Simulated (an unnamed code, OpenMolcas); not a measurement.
Correcting a cheap level on carbon molecules

The atomisation enthalpy at 298 K in kJ/mol of 6 carbon molecules: x at PBE0/6-31G* (spherical functions), y from tabulated heats of molecules and atoms (Active Thermochemical Tables, CRC Handbook of Chemistry and Physics). Shapes, held fixed at every level: PBE0-D4/def2-TZVP. Flexible molecules stand in one conformer, not always the lowest. Computed values hold a harmonic thermal term (B3LYP/6-31G*, PBE/def2-SVP, PBE0-D4/def2-TZVP) and the atoms' spin-orbit lowering. Programs: OpenMolcas 26.06.

| molecule | x (kJ/mol) | y (kJ/mol) |
| --- | --- | --- |
| C3H7Cl (1-chloropropane) | 3951 | 3930 |
| C4H6 (1,3-butadiene) | 4089 | ? |
| C4H8 (cyclobutane) | 4632 | 4584 |
| C4H8 (1-butene) | 4632 | 4612 |
| C4H8 (isobutene) | 4649 | 4629 |
| C4H9Cl (1-chlorobutane) | 5135 | 5105 |

Problem. Fit y = c + s·x to the known rows and predict y for C4H6.

Solution. 
1. Means of the 5 rows: x = 4599.80, y = 4572.0.
2. Σ(Δx)² = 711875, Σ(Δx·Δy) = 706270, so the slope is 706270/711875 = 0.99213.
3. Intercept: 4572.0 − (0.99213) × 4599.80 = 8.4. The largest residual of the fit is 20.
4. C4H6: 8.4 + 0.99213 × 4089 = 4065 kJ/mol.

The tabulated heats give 4065 kJ/mol, so the prediction is off by 0 kJ/mol: they agree to the digits shown. Uncorrected, PBE0/6-31G* (spherical functions) misses C4H6 by +24 kJ/mol, and the other rows by 28 on average. The line removes about 100 % of this miss, partly by chance. Left out in turn, the other rows are missed by 12 kJ/mol on average, so much of the error is systematic among these molecules. The heats of C3H7Cl (1-chloropropane), C4H9Cl (1-chlorobutane) come from older tables and can be uncertain by 10 kJ/mol or more.

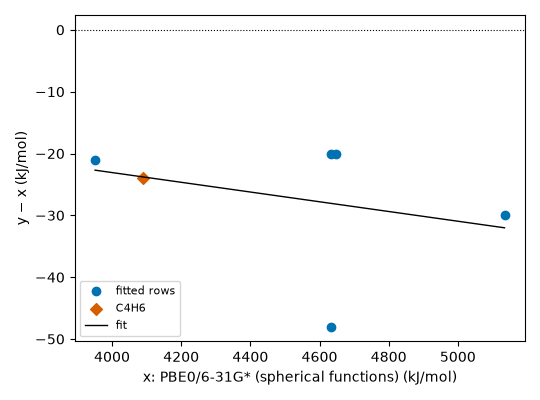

The correction y − x against x, with the fitted line and the withheld molecule.

Cost: PBE0-D4/def2-TZVP vibrational analysis in the unnamed code (4 runs, 11 to 14 atoms), 40 s to 3.3 min each on 2 to 4 threads. Each time covers all that its run computed. Some hosts were shared with other jobs. One program was a development build of the unnamed code.
